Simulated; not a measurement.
# Moving the knobs of a GW run on TeMoS (1T monolayer (Janus))

A base run on TeMoS (1T monolayer (Janus)), then changed inputs.

Program: an electronic-structure code. Level of theory: G0W0 on PBE, plane waves, PAW; PAW set soft_1. Results are calculated unless marked as measured.

In doubt: GW ran without a cut-off Coulomb interaction for the vacuum (step 4), so the values of those runs are not to be relied on.

## (1) Set-up

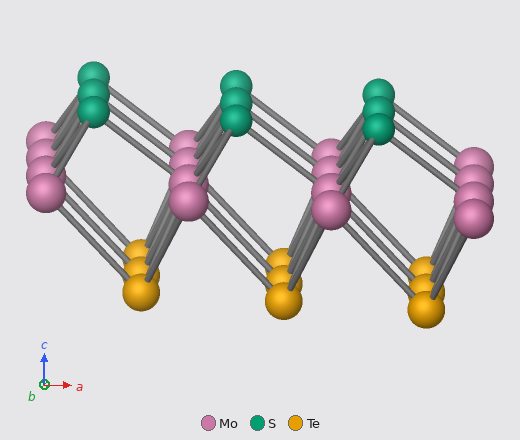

The cell as given, nearly edge on (molybdenum pink, sulfur teal, tellurium orange). 3×3×1 cells are drawn. Some periodic images of atoms are drawn too.

The cell holds 3 atoms: 1 Mo, 1 S and 1 Te. Cell: a = 3.321 Å, b = 3.321 Å, c = 30.200 Å, α = 90.0°, β = 90.0°, γ = 120.0°. Vacuum lies along c.

The structure was relaxed with PBE. The runs that relaxed it are not among those shown. Spin-orbit coupling is left out unless a step names it. The Coulomb interaction is cut off across the vacuum.

## (2) The base run: 3×3×1 mesh, 259 empty bands, screening to 54 eV, PAW set soft_1 files

G0W0 replaces the xc potential by the self-energy, built once from these orbitals. Only a window of levels is corrected, while the sums run over the empty bands that the input names. This step takes PAW set soft_1 files.

Input file input.yaml:

```yaml
crystal:
  lattice:
    - [3.3210968775, 0.0, 0.0]
    - [-1.6605484387, 2.8761542643, 0.0]
    - [0.0, 0.0, 30.2]
  atoms:
    - { symbol: Mo, position: [0.0, 0.0, 0.5091389458] }
    - { symbol: S, position: [0.3333333333, 0.6666666667, 0.557704859] }
    - { symbol: Te, position: [0.6666666667, 0.3333333333, 0.442295141] }
  periodic: [true, true, false]
kpoints:
  mp_grid: { grid: [3, 3, 1] }
hamiltonian:
  xc: pbe
  pseudopotentials: { kind: paw, paw: { folder: soft_1 } }
scf:
  occupations: { method: fixed }
gw:
  n_empty_bands: 259
  ecut_chi: 54.0
  qp_bands: [v2, c2]
  qp_kpoints: band_edges
  screening: { model: contour_deformation }
```

Run with:

```console
> dft run input.yaml --threads 4 --pin off --max-ram 17510MiB --backend cpu --events-out ev --progress --plain --runs-dir out
```

Numbers of over 12 decimals in the logs are rounded to 6 here.

The program printed:

```text
Engine: dft, aarch64-unknown-linux-gnu
Pseudopotentials: kind: paw
Pseudopotential: Mo, paw, valence charge 14, recommended cutoff 420 eV (normal), soft_1/Mo.paw
Pseudopotential: S, paw, valence charge 6, recommended cutoff 420 eV (normal), soft_1/S.paw
Pseudopotential: Te, paw, valence charge 16, recommended cutoff 420 eV (normal), soft_1/Te.paw
Functional definition: PBE
  parameter kappa = 0.804
  parameter beta = 0.066725
  exchange = pbe_x(kappa = kappa, mu = beta*pi^2/3)
  correlation = pbe_c(beta = beta)
Crystal: 3 atoms, lattice volume = 288.470 Å³
Basis set: ecut = 420 eV, 5741 PW (Γ)
Bands: 22, of which v1, the nominal top of the filled ones, is band 18 counted from 1 (17 counted from 0)
Symmetry: 6 space group operations
Space group: P3m1 (ITA 156), of the structure as read, at distance tolerance 6.6e-5 Å
k-points: 3 of 9 (time reversal used)
Non-local potential: Mo, projectors of the file, l = 0: 3, l = 1: 2, l = 2: 2, l = 3: 1
Non-local potential: S, projectors of the file, l = 0: 2, l = 1: 2, l = 2: 1
Non-local potential: Te, projectors of the file, l = 0: 2, l = 1: 2, l = 2: 2, l = 3: 1
PAW form: soft (Blöchl's): semilocal exchange-correlation on the pseudo side does not see the compensation charge
PAW one-centre angular grid: Mo, 590 points (default); XC on 64 Gauss nodes
PAW one-centre angular grid: S, 110 points (default); XC on 64 Gauss nodes
PAW one-centre angular grid: Te, 590 points (default); XC on 64 Gauss nodes
Initial density: superposition of atomic densities (neutral atoms: chi_scale 0, normalization atom)
Initial wavefunctions: pseudopotential atomic-orbital guess
Functional: x = pbe(κ = 0.804, μ = 0.219515), c = pbe(β = 0.066725)
SCF iter   1: F=—  HF=-12840.262520 eV  |F-HF|=—  |Δ(HF+E_count)|=         —  Δρ=2.99e-2  dr2=5.51e0  ethr=3.10e-3  ⟨swp⟩=7.3  Hψ=388  notcnv=0  defer=6
preconditioner: auto → Resta (q_TF=auto, 1.929 Å⁻¹)  ε∞=2.4  [insulator: Δε(μ)=0.464 eV  Ē_g=7.939 eV  n_scr=18 (ndim 8)  ℏωp=9.3 eV  f_vac=0.746  ε∞_Penn≈2.4  vacuum switching on, ρ_ref=4.6e-3 e/Å³]
SCF iter   2: F=—  HF=-12840.004571 eV  |F-HF|=—  |Δ(HF+E_count)|=   2.58e-1  Δρ=2.21e-2  dr2=8.39e0  ethr=3.10e-3  ⟨swp⟩=4.7  Hψ=210  notcnv=0  defer=6
SCF iter   3: F=—  HF=-12839.260369 eV  |F-HF|=—  |Δ(HF+E_count)|=   7.44e-1  Δρ=9.25e-3  dr2=5.13e-1  ethr=3.10e-3  ⟨swp⟩=4.3  Hψ=162  notcnv=0  defer=6
SCF iter   4: F=—  HF=-12839.230252 eV  |F-HF|=—  |Δ(HF+E_count)|=   3.01e-2  Δρ=6.42e-3  dr2=4.67e-1  ethr=1.42e-3  ⟨swp⟩=3.3  Hψ=111  notcnv=0  defer=6
SCF iter   5: F=—  HF=-12839.193114 eV  |F-HF|=—  |Δ(HF+E_count)|=   3.71e-2  Δρ=2.37e-3  dr2=1.42e-2  ethr=1.30e-3  ⟨swp⟩=2.3  Hψ=90  notcnv=0  defer=6
[...]
SCF 1 converged in 11 iterations: F = -12839.193732 eV  dr2 = 2.29e-8
[...]
NSCF: frozen V_eff on 3 k-points
G₀W₀ screening: q 1/3
[... further progress lines ...]
NSCF: frozen V_eff on 1 k-points
NSCF: frozen V_eff on 1 k-points
[...]
SCF converged after 11 iterations
Free energy (F): -12839.193732 eV
Harris-Foulkes:  -12839.193732 eV  (|F-HF|=1.25e-8)
Internal energy: -12839.193732 eV  (E = F + TS)
E sigma→0 (E₀):  -12839.193732 eV
Fermi energy:    -4.727492 eV
--- Per-component energies (eV) ---
  E_band       = -972.869477
  E_kinetic    = 699.521206
  E_local      = -75243.152609  (includes V_loc(G=0)·N_el)
  E_nonlocal   = 249.811731
  E_hartree    = 37145.015270
  E_xc         = -386.966963
  E_vxc        = -403.553753  (∫ρ·V_xc dr)
  E_paw        = -8491.903826  (= ΣΔE_a)
  E_vpaw       = -565.509762  (= ΣTr[D̂ρ^β])
  E_aug_tail   = 0.000132  (compensation charges beyond the density's cutoff)
  E_ewald      = 33188.481328
  E_smearing   = -0.000000  (= −TS)
  E_closure    = -0.000000  (closes the sum)
  Σ components = -12839.193732   (vs F -12839.193732, Δ=0.00e0)
--- Band table (eV) ---
  k-point 0: bands = [... 14 lower, -7.9318, -5.2296, -5.2296, -5.0574, -3.4398, -3.4398, -1.5889, -0.9002]
  k-point 1: bands = [... 14 lower, -7.9614, -7.5389, -5.9193, -5.5396, -4.0585, -3.4570, -1.6916, -1.4164]
  k-point 2: bands = [... 14 lower, -8.3634, -8.0193, -7.9423, -4.7275, -4.0833, -3.8537, -1.7029, -1.3947]
--- G₀W₀: contour deformation, 7 samples at zero and on the imaginary axis and 1 off it, 9 q-points, 259 empty bands' worth ---
  eigenvalues of the whole cell's RPA ε∞ on this k-mesh (on a slab, of 1 + 4πα/V) = 1.1860, 16.2724, 16.2724; static W/v taken at q = 0 is 0.258772
  bands read: the sum over 277 bands ends inside a degenerate multiplet in 1 slot, whose members it reads at an even weight; the widest, k=0: bands 277 to 278 (counted from 1) at 1/2 each
  gw.qp_kpoints: band_edges: 3 of 3 stored k-points solved, in 1 pass; an edge of the gap read off the rows below is read off those points alone
  `?` marks the rows in doubt; gw_qp.tsv's column doubts and the gw_qp event give each row's grounds
    ik  band        ε_KS         Σx   Σc(E_QP)       V_xc       Z   E_QP_lin       E_QP  E_QP is
     0    17     -5.2296   -20.7423     1.4900   -19.7436  0.5921    -4.7681    -4.7383  root ?
     0    18     -5.0574   -17.6755     1.0125   -16.9709  0.6222    -4.7579    -4.7494  root
     0    19     -3.4398   -13.2267    -3.2932   -16.8543  0.6352    -3.0869    -3.1055  root
     0    20     -3.4398   -13.2267    -3.2932   -16.8543  0.6352    -3.0869    -3.1055  root
     1    17     -5.9193   -18.4912     1.6979   -17.1150  0.6163    -5.6056    -5.5977  root
     1    18     -5.5396   -17.9225     1.4317   -16.8271  0.6264    -5.2137    -5.2032  root
     1    19     -4.0585   -13.8201    -3.9679   -18.1813  0.6196    -3.6372    -3.6653  root
     1    20     -3.4570   -15.2303    -3.9460   -19.6318  0.6303    -2.9633    -3.0015  root
     2    17     -7.9423   -17.5063     2.3256   -15.3346  0.6004    -7.7934    -7.7885  root
     2    18     -4.7275   -18.0936     0.9044   -17.5920  0.6234    -4.3371    -4.3247  root
     2    19     -4.0833   -14.9050    -3.6351   -18.9681  0.6171    -3.6208    -3.6552  root
     2    20     -3.8537   -14.6244    -4.8401   -19.9529  0.5953    -3.3163    -3.3654  root ?
```

The job ended after 24 s (4 threads of Arm Neoverse V1, shared host; peak memory 1.6 GiB).

This step gave:

* bands summed: 277
* plane waves in the screening matrix: 211
* q-points in the mesh: 9
* G0W0 gap on the mesh: 0.6594 eV
* k of the valence top: 0.3333, 0.3333, 0
* k of the conduction bottom: 0, 0.3333, 0
* starting gap on the mesh: 0.6442 eV
* Z at the valence top: 0.6234
* Z at the conduction bottom: 0.6196
* least direct G0W0 gap on the computed points: 0.6695 eV

The gap on the mesh goes from 0.64 eV to 0.66 eV, a correction of +0.02 eV, though a band edge has moved to another state.

## (3) Variant: taller cell

The cell differs from the one that the last finished run ended in (c 30.200 → 42.200 Å).

input.yaml, the sections that differ from step 2:

```yaml
crystal:
  lattice:
    - [3.3210968775, 0.0, 0.0]
    - [-1.6605484387, 2.8761542643, 0.0]
    - [0.0, 0.0, 42.2]
  atoms:
    - { symbol: Mo, position: [0.0, 0.0, 0.5065401935] }
    - { symbol: S, position: [0.3333333333, 0.6666666667, 0.5412958944] }
    - { symbol: Te, position: [0.6666666667, 0.3333333333, 0.4587041056] }
  periodic: [true, true, false]
gw:
  n_empty_bands: 363
  ecut_chi: 54.0
  qp_bands: [v2, c2]
  qp_kpoints: band_edges
  screening: { model: contour_deformation }
# kpoints, hamiltonian, scf: as in step 2
```

The program printed:

```text
[...]
Crystal: 3 atoms, lattice volume = 403.094 Å³
Basis set: ecut = 420 eV, 7989 PW (Γ)
Bands: 22, of which v1, the nominal top of the filled ones, is band 18 counted from 1 (17 counted from 0)
[... 1 set-up line as in the run before ...]
[...]
k-points: 3 of 9 (time reversal used)
[...]
SCF iter   1: F=—  HF=-12840.262812 eV  |F-HF|=—  |Δ(HF+E_count)|=         —  Δρ=2.53e-2  dr2=5.50e0  ethr=3.10e-3  ⟨swp⟩=7.3  Hψ=403  notcnv=0  defer=6
[...]
SCF iter  11: F=-12839.193701 eV  HF=-12839.193701 eV  |F-HF|=2.11e-8  |Δ(HF+E_count)|=   1.55e-8  Δρ=1.57e-6  dr2=2.51e-8  ethr=2.78e-10  ⟨swp⟩=15.0  Hψ=350  notcnv=0
SCF 1 converged in 11 iterations: F = -12839.193701 eV  dr2 = 2.51e-8
[...]
NSCF: frozen V_eff on 3 k-points
G₀W₀ screening: q 1/3
[... further progress lines ...]
[...]
SCF converged after 11 iterations
Free energy (F): -12839.193701 eV
[...]
Internal energy: -12839.193701 eV  (E = F + TS)
E sigma→0 (E₀):  -12839.193701 eV
Fermi energy:    -4.727299 eV
[...]
--- Band table (eV) ---
  k-point 0: bands = [... 14 lower, -7.9316, -5.2294, -5.2294, -5.0571, -3.4396, -3.4396, -1.5901, -0.9000]
  k-point 1: bands = [... 14 lower, -7.9612, -7.5387, -5.9191, -5.5394, -4.0584, -3.4568, -1.6915, -1.4162]
  k-point 2: bands = [... 14 lower, -8.3632, -8.0190, -7.9421, -4.7273, -4.0831, -3.8536, -1.7028, -1.3945]
[...]
0    17     -5.2294   -20.7424     1.4867   -19.7436  0.5921    -4.7709    -4.7414  root ?
     0    18     -5.0571   -17.6756     1.0085   -16.9710  0.6222    -4.7616    -4.7533  root
     0    19     -3.4396   -13.2267    -3.2964   -16.8542  0.6352    -3.0903    -3.1084  root
     0    20     -3.4396   -13.2267    -3.2964   -16.8542  0.6352    -3.0903    -3.1084  root
     1    17     -5.9191   -18.4912     1.6947   -17.1150  0.6164    -5.6085    -5.6006  root
     1    18     -5.5394   -17.9225     1.4283   -16.8271  0.6263    -5.2166    -5.2064  root
     1    19     -4.0584   -13.8201    -3.9709   -18.1813  0.6196    -3.6407    -3.6682  root
     1    20     -3.4568   -15.2303    -3.9484   -19.6318  0.6304    -2.9663    -3.0036  root
     2    17     -7.9421   -17.5063     2.3229   -15.3346  0.6005    -7.7957    -7.7910  root
     2    18     -4.7273   -18.0936     0.9006   -17.5920  0.6234    -4.3406    -4.3283  root
     2    19     -4.0831   -14.9050    -3.6377   -18.9681  0.6171    -3.6238    -3.6576  root
     2    20     -3.8536   -14.6244    -4.8434   -19.9529  0.5953    -3.3200    -3.3685  root ?
```

The job ended after 59 s (4 threads; peak memory 2.6 GiB; 3.6 min of CPU time).

The G0W0 gap on the mesh is 0.660 eV.

Against the base:

```tsv
setting	base	variant
empty bands	259	363
cell height (Å)	30.2	42.2
```

```tsv
quantity	variant	base
starting gap on the mesh	0.644	0.644
G0W0 gap on the mesh	0.660	0.659
least direct G0W0 gap on the computed points	0.671	0.669
Z at the valence top	0.623	0.623
Z at the conduction bottom	0.620	0.620
```

## (4) Variant: repeated sheets, Coulomb interaction not cut

The cell differs from the one that the last finished run ended in (c 42.200 → 19.500 Å).

input.yaml, the sections that differ from step 3:

```yaml
crystal:
  lattice:
    - [3.3210968775, 0.0, 0.0]
    - [-1.6605484387, 2.8761542643, 0.0]
    - [0.0, 0.0, 19.5]
  atoms:
    - { symbol: Mo, position: [0.0, 0.0, 0.5141536494] }
    - { symbol: S, position: [0.3333333333, 0.6666666667, 0.5893685509] }
    - { symbol: Te, position: [0.6666666667, 0.3333333333, 0.4106314491] }
  periodic: [true, true, true]
gw:
  n_empty_bands: 167
  ecut_chi: 54.0
  qp_bands: [v2, c2]
  qp_kpoints: band_edges
  screening: { model: contour_deformation }
# kpoints, hamiltonian, scf: as in step 3
```

The program printed:

```text
[...]
Crystal: 3 atoms, lattice volume = 186.264 Å³
Basis set: ecut = 420 eV, 3689 PW (Γ)
Bands: 22, of which v1, the nominal top of the filled ones, is band 18 counted from 1 (17 counted from 0)
[... 1 set-up line as in the run before ...]
[...]
k-points: 3 of 9 (time reversal used)
[...]
SCF iter   1: F=—  HF=-12840.265242 eV  |F-HF|=—  |Δ(HF+E_count)|=         —  Δρ=3.75e-2  dr2=5.10e0  ethr=3.10e-3  ⟨swp⟩=5.3  Hψ=304  notcnv=0  defer=6
[...]
SCF iter  13: F=-12839.199837 eV  HF=-12839.199837 eV  |F-HF|=1.99e-8  |Δ(HF+E_count)|=   1.28e-7  Δρ=3.35e-6  dr2=2.49e-8  ethr=2.78e-10  ⟨swp⟩=5.7  Hψ=317  notcnv=0
SCF 1 converged in 13 iterations: F = -12839.199837 eV  dr2 = 2.49e-8
[...]
G₀W₀ screening: q 1/3
[... further progress lines ...]
[...]
SCF converged after 13 iterations
Free energy (F): -12839.199837 eV
[...]
Internal energy: -12839.199837 eV  (E = F + TS)
E sigma→0 (E₀):  -12839.199837 eV
Fermi energy:    1.080318 eV
[...]
--- Band table (eV) ---
  k-point 0: bands = [... 14 lower, -2.1323, 0.5731, 0.5731, 0.7294, 2.3620, 2.3620, 4.4374, 4.9060]
  k-point 1: bands = [... 14 lower, -2.1636, -1.7277, -0.1246, 0.2664, 1.7513, 2.3476, 4.1146, 4.3863]
  k-point 2: bands = [... 14 lower, -2.5676, -2.2319, -2.1270, 1.0803, 1.7218, 1.9502, 4.0981, 4.4072]
[...]
0    17      0.5731   -20.7903     1.5756   -19.7422  0.6018     1.0686     1.1007  root
     0    18      0.7294   -17.7548     1.1082   -16.9490  0.6355     1.0248     1.0318  root
     0    19      2.3620   -13.1562    -3.3212   -16.8643  0.6494     2.7719     2.7488  root
     0    20      2.3620   -13.1562    -3.3212   -16.8643  0.6494     2.7719     2.7488  root
     1    17     -0.1246   -18.5695     1.7862   -17.1150  0.6297     0.2009     0.2070  root
     1    18      0.2664   -18.0526     1.5365   -16.8348  0.6398     0.5771     0.5851  root
     1    19      1.7513   -13.7524    -4.0007   -18.2072  0.6324     2.2416     2.2054  root
     1    20      2.3476   -15.1726    -3.9595   -19.6325  0.6438     2.8949     2.8479  root
     2    17     -2.1270   -17.6486     2.4305   -15.3490  0.6131    -1.9995    -1.9960  root
     2    18      1.0803   -18.2210     1.0138   -17.6002  0.6365     1.4634     1.4734  root
     2    19      1.7218   -14.8311    -3.6544   -18.9681  0.6299     2.2462     2.2044  root
     2    20      1.9502   -14.5933    -4.8350   -19.9540  0.6077     2.5275     2.4760  root
```

Run time: 8.3 s. Hardware: 4 threads; peak memory 0.86 GiB; 27 s of CPU time.

Against the base:

```tsv
setting	base	variant
empty bands	259	167
cell height (Å)	30.2	19.5
Coulomb cut-off	across the vacuum	none
```

```tsv
quantity	variant	base
starting gap on the mesh	0.641	0.644
G0W0 gap on the mesh	0.731	0.659
least direct G0W0 gap on the computed points	0.731	0.669
Z at the valence top	0.637	0.623
Z at the conduction bottom	0.630	0.620
```

## (5) Outcome

| Property | Result |
| --- | --- |
| base | 0.66 eV, 24 s |
| taller cell | 0.66 eV, 59 s |
| repeated sheets, Coulomb interaction not cut | 0.73 eV, 8.3 s |

**Reading.** Taller cell: the gap moves by +0.001 eV and the time by a factor of 2.5. The variant differs from the base in empty bands and cell height together, so the change can't be laid to one of them. Repeated sheets, Coulomb interaction not cut: the gap moves by +0.07 eV and the time by a factor of 0.35; such settings are too crude to quote. The variant differs from the base in empty bands, cell height and Coulomb cut-off together, so the change can't be laid to one of them. All runs here use a coarse mesh and modest cutoffs; they test settings and are not final values. Mesh or cutoff lie under what a gap needs, so these runs test behaviour and cost; their gaps are not to be quoted. The mesh in the plane is coarse for a sheet; gap and any exciton binding can still move on denser ones. The many-body steps are scalar-relativistic: spin-orbit coupling is not in them.

[Paths, hosts, dates, memory and timing lines, banners, echoed tables and standing remarks are left out of the program output.]

[Logs are printed without paths, hosts, clocks, repeated set-up lines and the standing remarks that a program may print on its own settings, such as how far it seeks lower states.]

[Runs of the session that timed out or met a known fault of the program may be left out.]

[Cells called generated may have been cut or substituted from an entry of the Crystallography Open Database or the Materials Project.]

[Hosts, paths, dates, database ids (printed as entryN), source tags and the programs' standing remarks are cut or masked in the printed files.]
